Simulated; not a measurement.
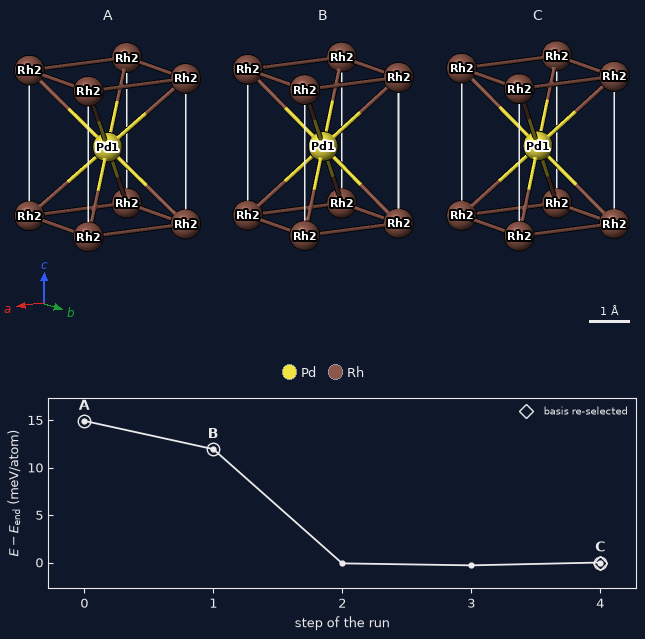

Frames of a relaxation of solid PdRh (built on the CuAu (L1_0)_123 type) (coarse preliminary run), marked on the history of the run. A ball-and-stick model of the cell of the calculation, seen from a free direction.

Case: CuAu (L1_0) type (P4/mmm, No. 123).

All numbers below come from DFT PBE, scalar-relativistic, plane waves, PAW.

The input:
```yaml
crystal:
  lattice:
    - [2.8497803843, 0.0, 0.0]
    - [0.0, 2.8497803843, 0.0]
    - [0.0, 0.0, 3.7352478609]
  atoms:
    - { symbol: Pd, position: [0.5, 0.5, 0.5] }
    - { symbol: Rh, position: [0.0, 0.0, 0.0] }
basis:
  ecutwfc: 420
kpoints:
  mp_grid: { grid: [6, 6, 6] }
hamiltonian:
  xc: pbe
scf:
  occupations: { method: gaussian, width: 0.1 }
  lower_state_search: "off"
output:
  forces: true
  stress: true
  eigenvalues: true
relax:
  adjacent_minimum: "off"
  f_tol: 0.04
  max_steps: 70
  cell: { stress_tol: 0.4 }
```

Run as
```bash
dft run input.yaml --threads 1 --pin off --max-ram 2560MiB --backend cpu --events-out ev --progress --plain --runs-dir out
```

Describe the path.

Answer. The energy falls by 14.9 meV per atom in 3 accepted moves (4 points after the start). All forces vanish by symmetry, so only the cell relaxes. The pressure goes from −6.33 to 0.07 GPa. The SCF was repeated once at an unchanged geometry on a basis and grid sized afresh for the cell, which shifted the energy by 0.3 meV per atom at most. The atoms keep their places relative to the cell (all moves are under 0.005 Å). Cell: a = b 2.850 → 2.785 Å (−2.3 %), c 3.735 → 3.779 Å (+1.2 %). Volume −3.4 %. Among the contacts that change: Rh2–Rh2 2.850 → 2.785 Å, Pd1–Pd1 2.850 → 2.785 Å, Pd1–Rh2 2.747 → 2.729 Å. The space group stays P4/mmm (No. 123). The run took 4.2 s on 1 thread of Intel(R) Xeon(R) 6975P-C (Granite Rapids), on a shared host, peak memory 0.37 GiB. From step 0 to 1: volume −6.7 %, energy −3.0 meV per atom. From step 1 to 4: volume +3.6 %, energy −12.0 meV per atom.
